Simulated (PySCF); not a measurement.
# doublet [C2H2Cl2]+: levels of theory compared

Wanted: a comparison of 5 runs (U-revPBE/6-311+G**, UBLYP/6-311+G**, UPBE/6-311+G**, USVWN5/6-311+G**, UTPSS/6-311+G**) of doublet [C2H2Cl2]+. 

The results are computed with PySCF 2.14.0.

1 further run of the same task is left out (set aside as unsound or not needed).

**1. Starting point**

The species is [C2H2Cl2]+ (6 atoms), meant as a doublet with charge +1. SMILES of the parent species: `Cl/C=C\Cl`. The coordinates come from a GFN2-xTB relaxation. That shape belongs to the parent species and isn't relaxed for this state.

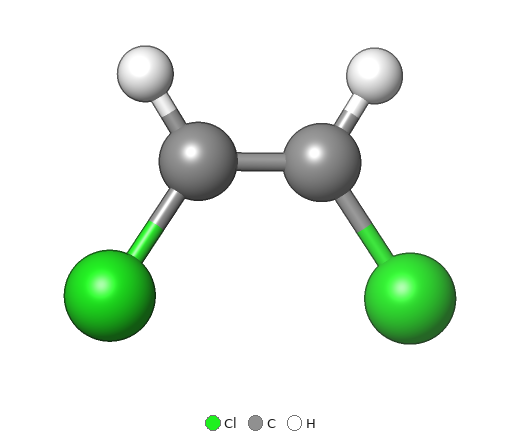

The structure, seen from a chosen angle (chlorine green, carbon grey, hydrogen white).

**2. A single-point energy at U-revPBE/6-311+G(d,p) (run 1)**

Contents of input.py:

```python
from pyscf import gto, dft

mol = gto.M(
    atom=[
    ('Cl', (0.687080, -1.870970, -0.448760)),
    ('C', (0.649690, -0.212230, -0.025650)),
    ('C', (-0.468110, 0.487250, 0.104060)),
    ('Cl', (-2.031290, -0.169700, -0.132560)),
    ('H', (1.618730, 0.233960, 0.131510)),
    ('H', (-0.456110, 1.531700, 0.371400)),
],
    verbose=3,
    max_memory=1860,
    basis='6-311+g**',
    charge=1,
    spin=1,
)

myscf = dft.UKS(mol, xc='revpbe')
myscf.grids.level = 5
myscf.conv_tol = 1e-10
myscf.kernel()
if not myscf.converged:
    myscf = myscf.newton().run(myscf.mo_coeff, myscf.mo_occ)

etot = myscf.e_tot
print(f'total energy: {etot:.8f} hartree')
```

On the command line:

```sh
$ OMP_NUM_THREADS=1 python input.py
```

The log of the run:

```text
WARN: HOMO -0.268725524885933 >= LUMO -0.268725524885938

converged SCF energy = -997.295308648795  <S^2> = 0.75096942  2S+1 = 2.0009692
total energy: -997.29530865 hartree
```

Run time: 41 s. Hardware: 1 thread of Arm Neoverse V2, shared host; peak memory 0.66 GiB.

**3. The energy at UBLYP/6-311+G(d,p) (run 2)**

Contents of calc.py:

```python
from pyscf import gto, dft

molecule = gto.M(
    atom=[
    ('Cl', (0.687080, -1.870970, -0.448760)),
    ('C', (0.649690, -0.212230, -0.025650)),
    ('C', (-0.468110, 0.487250, 0.104060)),
    ('Cl', (-2.031290, -0.169700, -0.132560)),
    ('H', (1.618730, 0.233960, 0.131510)),
    ('H', (-0.456110, 1.531700, 0.371400)),
],
    charge=1,
    basis='6-311+g**',
    spin=1,
    max_memory=1860,
    verbose=4,
)

mf = dft.UKS(molecule, xc='blyp')
mf.grids.level = 5
mf.conv_tol = 1e-10
mf.kernel()
if not mf.converged:
    mf = mf.newton().run(mf.mo_coeff, mf.mo_occ)

e_tot = mf.e_tot
print(f'total energy: {e_tot:.8f} hartree')
```

On the command line:

```sh
$ OMP_NUM_THREADS=1 python calc.py
```

The log of the run:

```text
PySCF version 2.14.0

[... 57 lines left out ...]
WARN: HOMO -0.263487564266535 >= LUMO -0.263487564266544
[... 50 lines left out ...]
converged SCF energy = -997.450545696772  <S^2> = 0.75092605  2S+1 = 2.0009258
total energy: -997.45054570 hartree
```

It took 41 s on 1 thread of Arm Neoverse V2, shared host; peak memory 0.65 GiB.

Runs 3 to 4 aren't shown in full; the table further down has their settings and results.

**4. A single-point energy at UTPSS/6-311+G(d,p) (run 5)**

Contents of job.py:

```python
from pyscf import gto, dft

mol = gto.M(
    atom='''
Cl     1.298393    -3.535621    -0.848033
C      1.227736    -0.401057    -0.048471
C     -0.884600     0.920769     0.196645
Cl    -3.838582    -0.320687    -0.250502
H      3.058956     0.442120     0.248518
H     -0.861923     2.894494     0.701844
''',
    max_memory=1860,
    basis='6-311+g**',
    charge=1,
    spin=1,
    verbose=3,
    unit='bohr',
)

mf = dft.UKS(mol, xc='tpss')
mf.conv_tol = 1e-10
mf.grids.level = 5
mf.kernel()
if not mf.converged:
    mf = mf.newton().run(mf.mo_coeff, mf.mo_occ)

e_final = mf.e_tot
print(f'total energy: {e_final:.8f} hartree')
```

On the command line:

```sh
$ OMP_NUM_THREADS=1 python job.py
```

The log of the run:

```text
WARN: HOMO -0.273284230459774 >= LUMO -0.273284230459769

converged SCF energy = -997.537675050724  <S^2> = 0.75135894  2S+1 = 2.0013585
total energy: -997.53767505 hartree
```

It took 99 s on 1 thread of Arm Neoverse V2, shared host; peak memory 0.69 GiB.

**5. The series**

```tsv
run	level	energy (Eh)	HOMO energy (eV)	LUMO energy (eV)	⟨S²⟩	wall time
1	U-revPBE/6-311+G**	-997.295309	-13.32	-12.56	0.751	41 s
2	UBLYP/6-311+G**	-997.450546	-13.17	-12.47	0.751	41 s
3	UPBE/6-311+G**	-997.005831	-13.37	-12.63	0.751	41 s
4	USVWN5/6-311+G**	-993.805231	-13.45	-12.89	0.751	26 s
5	UTPSS/6-311+G**	-997.537675	-13.46	-12.55	0.751	99 s
```

**6. What came out**

```
                                 quantity          value
                      run 5: total energy  -997.53768 Eh
run 5: HOMO energy (highest over α and β)      -13.46 eV
 run 5: LUMO energy (lowest over α and β)      -12.55 eV
                              run 5: ⟨S²⟩          0.751
```

Totals of different functionals can't be ranked against each other. All runs together took 4.1 min, the longest 99 s.
